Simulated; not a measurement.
**Run report: TbMg, single-point calculation**

System: TbMg (Pm-3m, 2 atoms in the cell).
Method: DFT PBE, scalar-relativistic, plane waves, PAW, no spin polarisation.

It belongs to a series of runs on one base structure; here: no spin polarisation. Figures and captions count atoms from 1; the log counts them from 0 in places.

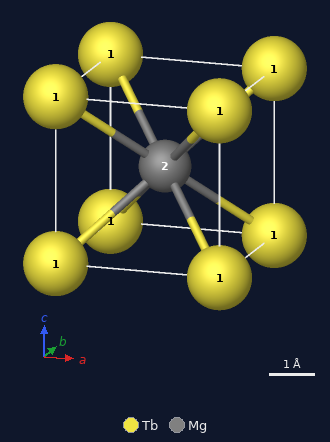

*The input geometry (ball-and-stick view of the cell of the calculation, seen slightly off an axis; atoms are numbered from 1 in the order of the input).*

Near neighbours in the crystal (not all of them lie inside the picture): Tb has 8 Mg at 3.32 Å; Mg has 8 Tb at 3.32 Å.

## Input
```yaml
crystal:
  lattice:
    - [3.8392359823, 0.0, 0.0]
    - [0.0, 3.8392359823, 0.0]
    - [0.0, 0.0, 3.8392359823]
  atoms:
    - { symbol: Tb, position: [0.0, 0.0, 0.0] }
    - { symbol: Mg, position: [0.5, 0.5, 0.5] }
basis:
  ecutwfc: 420
  ecutrho_ratio: 4
kpoints:
  mp_grid: { grid: [10, 10, 10] }
hamiltonian:
  xc: pbe
scf:
  occupations: { method: gaussian, width: 0.05 }
output:
  forces: true
  stress: true
  eigenvalues: true
```

Launch command:
```bash
dft run input.yaml --threads 2 --pin off --max-ram 2662MiB --backend cpu --events-out ev --progress --plain --runs-dir out
```

## Output
```
band count auto-derived: 21 (N_el = 29.0; filled up to band 15; 19 by the electrons, moments and atoms)
Engine: dft, aarch64-unknown-linux-gnu
Pseudopotentials: kind: paw
Pseudopotential: Tb, paw, valence charge 19, recommended cutoff 420 eV (normal), Tb.paw
Pseudopotential: Mg, paw, valence charge 10, recommended cutoff 420 eV (normal), Mg.paw
Functional definition: PBE
  parameter kappa = 0.804
  parameter beta = 0.06672455060314922
  exchange = pbe_x(kappa = kappa, mu = beta*pi^2/3)
  correlation = pbe_c(beta = beta)
Crystal: 2 atoms, lattice volume = 56.589 Å³
Basis set: ecut = 420 eV, 1141 PW (Γ), exchange–correlation on 54×54×54 points (8 copies of the dense FFT grid, shifted against one another)
Bands: 21, of which v1, the nominal top of the filled ones, is band 15 counted from 1 (14 counted from 0)
Symmetry: 48 space group operations
Space group: Pm-3m (ITA 221), of the structure as read, at distance tolerance 3.8e-5 Å
k-points: 56 of 1000
Non-local potential: Tb, projectors of the file, l = 0: 3, l = 1: 2, l = 2: 2, l = 3: 3
Non-local potential: Mg, projectors of the file, l = 0: 3, l = 1: 2, l = 2: 1
PAW form: soft (Blöchl's): semilocal exchange-correlation on the pseudo side does not see the compensation charge
PAW one-centre angular grid: Tb, 590 points (default); XC on 64 Gauss nodes
PAW one-centre angular grid: Mg, 110 points (default); XC on 64 Gauss nodes
Initial density: superposition of atomic densities (neutral atoms: chi_scale 0, normalization atom), corrected by the library's trained network
Initial wavefunctions: pseudopotential atomic-orbital guess
Functional: x = pbe(κ = 0.804, μ = 0.2195149727645171), c = pbe(β = 0.06672455060314922)
SCF iter   1: F=—  HF=-11862.174211 eV  |F-HF|=—  |Δ(HF+E_count)|=         —  Δρ=1.04e-2  dr2=3.77e-2  ethr=1.77e-3  ⟨swp⟩=5.9  Hψ=5165  notcnv=0
preconditioner: auto → Kerker (q_TF=auto, 2.441 Å⁻¹)  [metal: Δε(μ)=0.003 eV  Ē_g=8.242 eV  σ=0.050 eV  W_gap=0.03  n_scr=18 (ndim 8)  ℏωp=21.5 eV  f_vac=0.000  D(μ)=74.43/eV (n_scr^D=3430)]
SCF iter   2: F=—  HF=-11862.187660 eV  |F-HF|=—  |Δ(HF+E_count)|=   1.34e-2  Δρ=8.20e-3  dr2=7.35e-3  ethr=1.30e-4  ⟨swp⟩=1.4  Hψ=1648  notcnv=0
SCF iter   3: F=—  HF=-11862.226316 eV  |F-HF|=—  |Δ(HF+E_count)|=   3.87e-2  Δρ=1.14e-2  dr2=1.42e-2  ethr=2.54e-5  ⟨swp⟩=1.1  Hψ=1170  notcnv=0  defer=1
SCF iter   4: F=—  HF=-11862.246568 eV  |F-HF|=—  |Δ(HF+E_count)|=   2.03e-2  Δρ=7.75e-3  dr2=1.44e-2  ethr=2.54e-5  ⟨swp⟩=1.5  Hψ=1242  notcnv=0  defer=2
SCF iter   5: F=—  HF=-11862.258851 eV  |F-HF|=—  |Δ(HF+E_count)|=   1.23e-2  Δρ=3.87e-3  dr2=3.92e-3  ethr=2.54e-5  ⟨swp⟩=1.3  Hψ=1238  notcnv=0  defer=5
SCF iter   6: F=—  HF=-11862.263056 eV  |F-HF|=—  |Δ(HF+E_count)|=   4.21e-3  Δρ=1.16e-3  dr2=1.46e-4  ethr=1.35e-5  ⟨swp⟩=1.1  Hψ=1172  notcnv=0  defer=5
SCF iter   7: F=—  HF=-11862.263754 eV  |F-HF|=—  |Δ(HF+E_count)|=   6.98e-4  Δρ=2.52e-4  dr2=7.04e-6  ethr=5.04e-7  ⟨swp⟩=2.6  Hψ=1950  notcnv=0  defer=5
SCF iter   8: F=—  HF=-11862.263795 eV  |F-HF|=—  |Δ(HF+E_count)|=   4.08e-5  Δρ=5.68e-5  dr2=1.16e-6  ethr=2.43e-8  ⟨swp⟩=2.9  Hψ=2371  notcnv=0  defer=5
SCF iter   9: F=—  HF=-11862.263808 eV  |F-HF|=—  |Δ(HF+E_count)|=   1.30e-5  Δρ=4.00e-5  dr2=2.79e-7  ethr=3.99e-9  ⟨swp⟩=2.6  Hψ=2073  notcnv=0  defer=5
SCF iter  10: F=—  HF=-11862.263808 eV  |F-HF|=—  |Δ(HF+E_count)|=   6.33e-8  Δρ=2.00e-5  dr2=9.79e-8  ethr=3.45e-10  ⟨swp⟩=6.2  Hψ=4927  notcnv=0
SCF iter  11: F=-11862.263808 eV  HF=-11862.263808 eV  |F-HF|=1.24e-9  |Δ(HF+E_count)|=   7.58e-8  Δρ=1.52e-6  dr2=1.01e-9  ethr=3.37e-10  ⟨swp⟩=4.0  Hψ=3482  notcnv=0
SCF 1 converged in 11 iterations: F = -11862.263808 eV  dr2 = 1.01e-9
  greatest PAW one-centre occupation: 1.000 electrons in one spin orbital (limit 2), on the Mg atom at site 1 (counted from 0), in its partial waves of l = 0
```

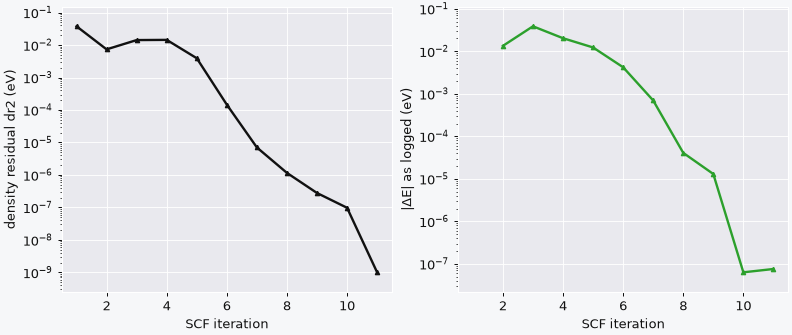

*Convergence of the self-consistent field: density residual dr2 and size of the energy change against the SCF iteration.*

The residual falls almost steadily, with no more than small rises.

```
SCF converged after 11 iterations
Free energy (F): -11862.263808 eV
Harris-Foulkes:  -11862.263808 eV  (|F-HF|=1.24e-9)
Internal energy: -11862.220252 eV  (E = F + TS)
E sigma→0 (E₀):  -11862.242030 eV
Entropy (-TS):   -0.043556 eV (-21.778 meV/atom)
Fermi energy:    8.934662 eV
--- Per-component energies (eV) ---
  E_band       = -364.808190
  E_kinetic    = 421.594744
  E_local      = -4618.422928  (includes V_loc(G=0)·N_el)
  E_nonlocal   = 786.937701
  E_hartree    = 1804.619536
  E_xc         = -213.121697
  E_vxc        = -235.882771  (∫ρ·V_xc dr)
  E_paw        = -7019.431916  (= ΣΔE_a)
  E_vpaw       = -328.273560  (= ΣTr[D̂ρ^β])
  E_aug_tail   = -0.000008  (compensation charges beyond the density's cutoff)
  E_ewald      = -3024.395684
  E_smearing   = -0.043556  (= −TS)
  E_closure    = 0.000000  (closes the sum)
  Σ components = -11862.263808   (vs F -11862.263808, Δ=0.00e0)
--- Forces (eV/Å), atoms counted from 1 ---
  atom   1  Tb    -0.00000000    -0.00000000    -0.00000000
  atom   2  Mg     0.00000000    -0.00000000    -0.00000000
  max |Σ_I F_I| component: 3.84e-29 eV/Å
--- Stress (GPa, compression-positive) ---
        0.295436       0.000000       0.000000
        0.000000       0.295436       0.000000
       -0.000000       0.000000       0.295436
  P = ⅓ Tr σ = 0.2954 GPa (2.954 kbar)
--- Band table (eV; the first three rows and the last of 56) ---
  k-point 0: bands = ["-66.4176", "-34.6532", "-33.1723", "-33.1723", "-33.1723", "-11.7515", "-11.7515", "-11.7515", "3.4998", "8.7603", "8.8739", "8.8739", "8.8739", "8.9819", "8.9819", "8.9819", "9.2584", "9.2584", "13.6414", "13.6414", "13.6414"]
  k-point 1: bands = ["-66.4176", "-34.6523", "-33.1724", "-33.1723", "-33.1723", "-11.7755", "-11.7495", "-11.7495", "3.6327", "8.7581", "8.8618", "8.8782", "8.8782", "8.9606", "8.9847", "8.9847", "9.2231", "9.3428", "12.9327", "12.9327", "13.6191"]
  k-point 2: bands = ["-66.4176", "-34.6501", "-33.1727", "-33.1723", "-33.1723", "-11.8376", "-11.7441", "-11.7441", "4.0183", "8.7523", "8.7995", "8.8896", "8.8896", "8.9304", "8.9932", "8.9932", "9.0001", "9.5510", "12.1973", "12.1973", "13.3194"]
  k-point 55: bands = ["-66.4175", "-34.6249", "-33.1738", "-33.1738", "-33.1738", "-11.9303", "-11.9303", "-11.9303", "8.0102", "8.0102", "8.0102", "8.4868", "8.8767", "8.8767", "8.8767", "9.0499", "9.0499", "9.0499", "11.0357", "12.9864", "12.9864"]
```

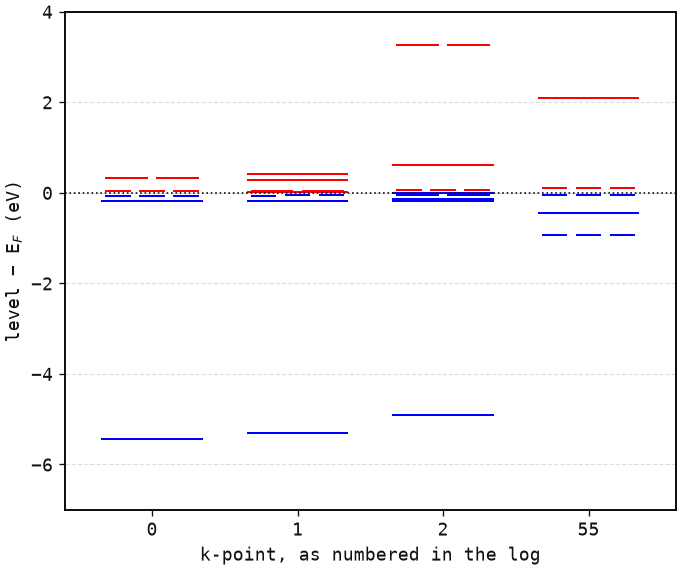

*Kohn–Sham levels near the Fermi level (dotted) at the few k-points that the log prints; levels within 0.02 eV of each other stand side by side.*

The system is metallic on the full mesh.

## Summary

| quantity | value |
| --- | --- |
| outcome | converged |
| space group (tolerance 0.01 Å) | Pm-3m (221) |
| electrons treated | 29 |
| free energy | −11862.2638 eV |
| Fermi energy | 8.935 eV |
| gap on the k-point mesh | none (metallic) |
| pressure | 0.30 GPa |
| largest force (length of the vector) | under 0.001 eV/Å |
| hardware | 2 threads of Arm Neoverse V2, 24 GiB of memory available, shared host |
| wall time | 1.9 s (CPU time 3.6 s) |
| peak memory | 0.35 GiB |

The f shell of Tb is treated without spin polarisation, U or localised f states, so volume, moduli and energies can differ much from those of the real material.
